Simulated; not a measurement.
**C4H9Cl (2-chlorobutane): revPBE/cc-pVDZ**

Aim: the energy change on altering one bond length of C4H9Cl (2-chlorobutane) at revPBE/cc-pVDZ, from 2 runs. 

The results are computed with an electronic-structure code.

43 further runs of the same task are left out: 43 set aside as unsound or not needed. Runs told in other sessions of the task aren't counted.

## 1. Starting point

The species is C4H9Cl (14 atoms), meant as a singlet with charge 0. SMILES: `CCC(C)Cl`. The shape is that of a PBE0-D4/def2-TZVP optimisation. This is one conformer, not always the lowest.

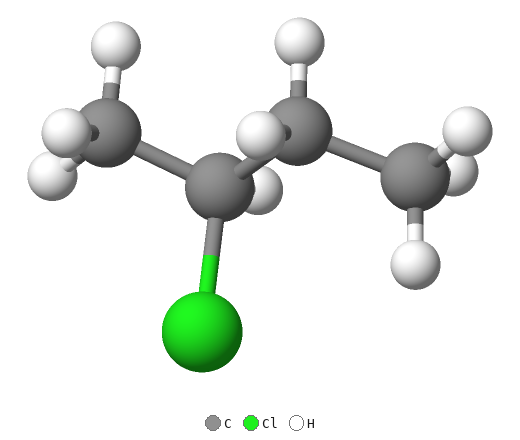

The structure, seen from a chosen angle (carbon grey, chlorine green, hydrogen white).

## 2. A single-point energy at revPBE/cc-pVDZ

File in.yaml:

```yaml
crystal:
  periodic: [false, false, false]
  atoms:
    - symbol: C
      position_ang: [-0.898350, 1.693310, 0.352980]
    - symbol: C
      position_ang: [0.152250, 0.603810, 0.447270]
    - symbol: C
      position_ang: [-0.121750, -0.611390, -0.415580]
    - symbol: C
      position_ang: [0.878330, -1.723800, -0.207410]
    - symbol: Cl
      position_ang: [-0.120760, -0.144680, -2.159400]
    - symbol: H
      position_ang: [-0.659980, 2.522130, 1.022450]
    - symbol: H
      position_ang: [-0.965140, 2.086800, -0.662610]
    - symbol: H
      position_ang: [-1.885540, 1.313510, 0.630810]
    - symbol: H
      position_ang: [0.222130, 0.245090, 1.481460]
    - symbol: H
      position_ang: [1.139670, 0.999590, 0.188160]
    - symbol: H
      position_ang: [-1.136720, -0.973550, -0.235740]
    - symbol: H
      position_ang: [0.845260, -2.056610, 0.834090]
    - symbol: H
      position_ang: [1.890510, -1.377260, -0.426300]
    - symbol: H
      position_ang: [0.660080, -2.576950, -0.850190]
basis:
  gaussian: {orbitals: cc-pVDZ}
output: {orbitals: {seedname: orbitals}}
hamiltonian: {xc: {name: revPBE}}
accuracy: high
```

The run is started by

```sh
$ dft run in.yaml --threads 1 --pin off --max-ram 3480MiB --events-out events.jsonl --progress --plain --runs-dir runs
```

Output:

```text
Warning: RAYON_NUM_THREADS=1 ignored (pool sized by the plan → 1); use --threads N
Functional definition: revPBE
  name "revPBE"
  parameter kappa = 1.245
  parameter beta = 0.06672455060314922
  exchange = pbe_x(kappa = kappa, mu = beta*pi^2/3)
  correlation = pbe_c(beta = beta)
2977 factors; integrals over basis functions are off by at most 4.0e-9 eV
mean field evaluation 1: about -16802.5591 eV, gradient 6.8e1 eV
mean field evaluation 2: about -16784.8191 eV, gradient 1.0e2 eV
mean field evaluation 4: about -16814.4627 eV, gradient 7.1e0 eV
mean field evaluation 8: about -16814.5796 eV, gradient 1.2e-1 eV
mean field evaluation 16: about -16814.5797 eV, gradient 2.0e-5 eV
mean field -16814.57967579 eV, -617.9244057540 hartree, gradient 1.3e-8 eV, S^2 0.000000; 0 other end points of the search recorded, 0 dependent functions left out
reference -16814.57968040 eV, -617.9244059233 hartree; 25, 25 occupied and 94, 94 virtual orbitals, 2977 factors
Total energy: -16814.57968040 eV, -617.9244059233 hartree
```

Run time: 11 s. Hardware: 1 thread of Intel Xeon Platinum 8488C (Sapphire Rapids), shared host; peak memory 0.44 GiB.

## 3. The distorted shape at the same level

File job.yaml:

```yaml
crystal:
  periodic: [false, false, false]
  atoms:
    - {symbol: C, position_ang: [-0.898647, 1.553285, 0.876171]}
    - {symbol: C, position_ang: [0.151953, 0.463785, 0.970461]}
    - {symbol: C, position_ang: [-0.122047, -0.751415, 0.107611]}
    - {symbol: C, position_ang: [0.878033, -1.863825, 0.315781]}
    - {symbol: Cl, position_ang: [-0.120760, -0.144680, -2.159400]}
    - {symbol: H, position_ang: [-0.660277, 2.382105, 1.545641]}
    - {symbol: H, position_ang: [-0.965437, 1.946775, -0.139419]}
    - {symbol: H, position_ang: [-1.885837, 1.173485, 1.154001]}
    - {symbol: H, position_ang: [0.221833, 0.105065, 2.004651]}
    - {symbol: H, position_ang: [1.139373, 0.859565, 0.711351]}
    - {symbol: H, position_ang: [-1.137017, -1.113575, 0.287451]}
    - {symbol: H, position_ang: [0.844963, -2.196635, 1.357281]}
    - {symbol: H, position_ang: [1.890213, -1.517285, 0.096891]}
    - {symbol: H, position_ang: [0.659783, -2.716975, -0.326999]}
basis:
  gaussian:
    orbitals: cc-pVDZ
hamiltonian:
  xc: {name: revPBE}
accuracy: high
output:
  orbitals: {seedname: orbitals}
```

The run is started by

```sh
$ dft run job.yaml --threads 1 --pin off --max-ram 3480MiB --events-out events.jsonl --progress --plain --runs-dir runs
```

Output:

```text
Warning: RAYON_NUM_THREADS=1 ignored (pool sized by the plan → 1); use --threads N
Functional definition: revPBE
  name "revPBE"
  parameter kappa = 1.245
  parameter beta = 0.06672455060314922
  exchange = pbe_x(kappa = kappa, mu = beta*pi^2/3)
  correlation = pbe_c(beta = beta)
2953 factors; integrals over basis functions are off by at most 4.1e-9 eV
mean field evaluation 1: about -16801.7084 eV, gradient 6.7e1 eV
mean field evaluation 2: about -16782.2786 eV, gradient 1.0e2 eV
mean field evaluation 4: about -16813.2051 eV, gradient 1.2e1 eV
mean field evaluation 8: about -16813.6861 eV, gradient 2.0e-1 eV
mean field evaluation 16: about -16813.6862 eV, gradient 1.8e-5 eV
mean field -16813.68622558 eV, -617.8915720642 hartree, gradient 5.8e-8 eV, S^2 0.000000; 0 other end points of the search recorded, 0 dependent functions left out
reference -16813.68623022 eV, -617.8915722349 hartree; 25, 25 occupied and 94, 94 virtual orbitals, 2953 factors
Total energy: -16813.68623022 eV, -617.8915722349 hartree
```

It took 11 s on 1 thread of Intel Xeon Platinum 8488C (Sapphire Rapids), shared host; peak memory 0.43 GiB.

## 4. Summary of results

Level: revPBE/cc-pVDZ.

```
                                                          quantity          value
                                         first shape: total energy  -617.92441 Eh
                                          first shape: HOMO energy       -6.64 eV
                                          first shape: LUMO energy        0.24 eV
                                        first shape: HOMO–LUMO gap        6.88 eV
                                     distorted shape: total energy  -617.89157 Eh
                                      distorted shape: HOMO energy       -6.22 eV
                                      distorted shape: LUMO energy       -3.10 eV
                                    distorted shape: HOMO–LUMO gap        3.11 eV
energy change with the C3–Cl5 bond stretched from 1.805 to 2.347 Å       0.893 eV
```

What this shows: With the C3–Cl5 bond stretched from 1.805 to 2.347 Å the energy rises by 0.89 eV (20.6 kcal/mol). The first shape isn't relaxed at this level, so the change isn't measured from a minimum.
